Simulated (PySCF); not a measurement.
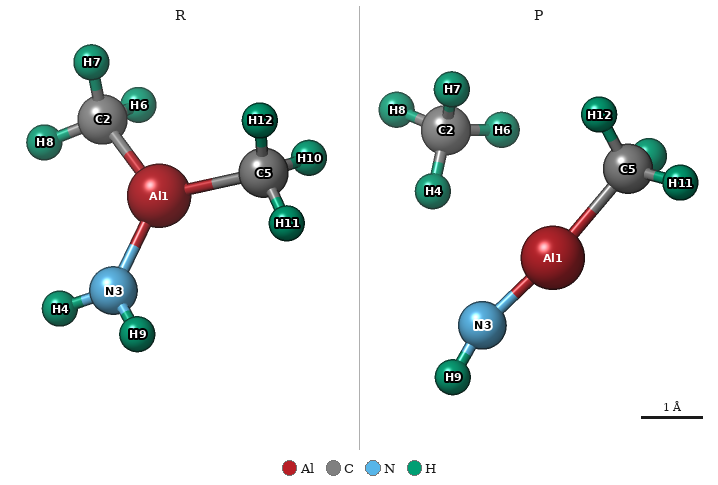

Reactant (R) and product (P) of one elementary step of C2H8AlN. A ball-and-stick model, seen at a tilt.

Stationary points at PBE0-D4/def2-TZVP, single-point energies with CCSD(T)/CBS, B3LYP-D4, r2SCAN-D4, CCSD(T) (def2-TZVPP where no basis is named; PySCF 2.14.0). The energies are electronic, without zero-point or thermal terms, and both ends are the minima reached downhill from the saddle, with any fragments still in contact. CCSD(T)/CBS stands for a frozen-core estimate: MP2 correlation extrapolated from def2-TZVPP and def2-QZVPP, CCSD(T) minus MP2 from the smaller set.

R:
```xyz
12

Al   -0.0116   -0.1696    0.0638
C     0.5353    1.2488    1.2913
N    -0.1213   -1.8276    0.6854
H     0.0804   -2.1047    1.6324
C    -0.4430    0.1487   -1.8151
H    -0.2455    2.0105    1.3878
H     1.4279    1.7673    0.9261
H     0.7574    0.8765    2.2947
H    -0.3941   -2.6310    0.1427
H    -1.2442    0.8874   -1.9191
H    -0.7615   -0.7587   -2.3348
H     0.4200    0.5520   -2.3553
```

P:
```xyz
12

Al   -0.4051   -1.3100   -0.7204
C     0.5789    1.0664    1.5467
N    -0.2936   -2.4597    0.4204
H     0.4204   -0.0094    1.6556
C    -0.4599    0.2181   -1.9023
H    -0.3479    1.5549    1.2436
H     1.3547    1.2586    0.8045
H     0.8974    1.4757    2.5053
H    -0.3346   -3.3603    0.8496
H    -1.1723    0.9584   -1.5333
H    -0.7620   -0.0806   -2.9079
H     0.5238    0.6879   -1.9620
```

**Predict the saddle point between them and the barrier.**

Counted by bonded pieces, R holds C₂H₈AlN and P holds CH₄ + CH₄AlN. From R over the saddle to P, a bond forms: C2–H4 (3.40 → 1.29 → 1.09 Å). Bonds break: Al1–C2 (1.95 → 2.19 → 3.43 Å), N3–H4 (1.01 → 1.52 → 2.84 Å). The saddle has one imaginary mode, 1113i cm⁻¹. With CCSD(T)/CBS the barrier is 306.7 kJ/mol from R and 60.6 kJ/mol from P, and P lies 246.1 kJ/mol above R.

| level | barrier from R (kJ/mol) | barrier from P (kJ/mol) | P less R (kJ/mol) |
| --- | --- | --- | --- |
| CCSD(T)/CBS | 306.7 | 60.6 | 246.1 |
| B3LYP-D4 | 303.8 | 63.7 | 240.1 |
| r2SCAN-D4 | 290.1 | 40.9 | 249.2 |
| CCSD(T) | 310.0 | 64.8 | 245.2 |

Against CCSD(T)/CBS, B3LYP-D4 comes closest on the barrier from R (−3.0 kJ/mol) and r2SCAN-D4 misses most (−16.6 kJ/mol).

Saddle geometry:

```xyz
12

Al   -0.1715   -0.6315   -0.2624
C     0.4663    0.7325    1.3283
N    -0.0893   -1.8900    0.8545
H     0.2858   -0.5432    1.4421
C    -0.4468    0.3306   -1.9281
H    -0.3881    1.4062    1.2086
H     1.3252    1.1230    0.7732
H     0.7421    0.7804    2.3850
H    -0.2143   -2.8770    0.9979
H    -1.2094    1.1066   -1.8197
H    -0.7734   -0.3544   -2.7142
H     0.4733    0.8166   -2.2653
```

The saddle point in the same view, with dashed sticks for the bonds that form or break:

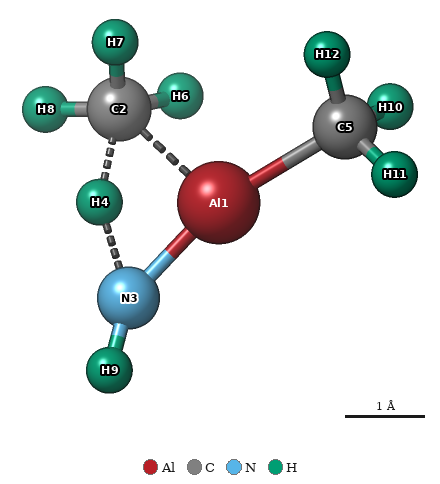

Wall time of the runs with 12 atoms in the input, where recorded: B3LYP-D4/def2-TZVPP (3 runs), 27 to 33 s each; r2SCAN-D4/def2-TZVPP (3 runs), 53 to 65 s each; PBE0-D4/def2-TZVP vibrational analysis (3 runs), 9.2 to 11 min each; CCSD(T)/def2-TZVPP (3 runs), 19 to 23 min each. They ran on 4 threads of Intel Xeon at 2.5 GHz. Each time covers all that its run computed. The hosts were shared with other jobs.
